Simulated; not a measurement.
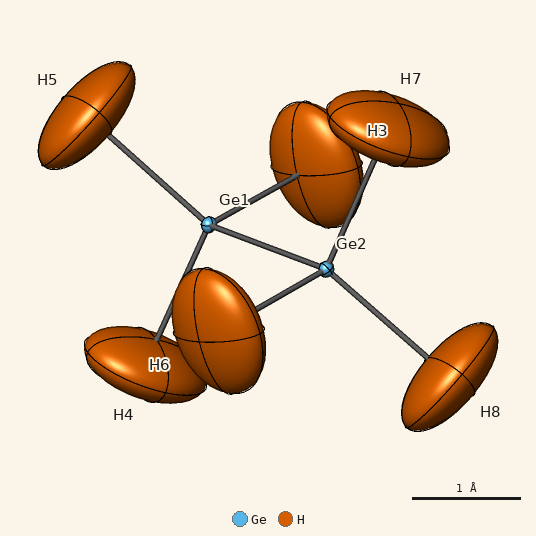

Displacement ellipsoids at the 50 % level, enlarged 2 times, from the internal vibrations of the free molecule (harmonic, no overall translation or rotation; no half-axis is drawn under 0.075 Å). Vibrations computed with RKS PBE0-D4/def2-TZVP. Temperature: 0 K (zero-point motion alone).

Give the displacement parameters, one line for each set of equivalent atoms.

| atom | U_eq (Å²) | rms amplitudes (Å) |
| --- | --- | --- |
| Ge1, Ge2 | 0.00016 | 0.005, 0.005, 0.021 |
| H3, H4, H5, H6… | 0.0260 | 0.088, 0.173, 0.201 |

Run time: the PBE0-D4/def2-TZVP vibrational analysis behind this (8 atoms in its input) took 1.8 min on 2 threads (processor not recorded). The program was a development build.
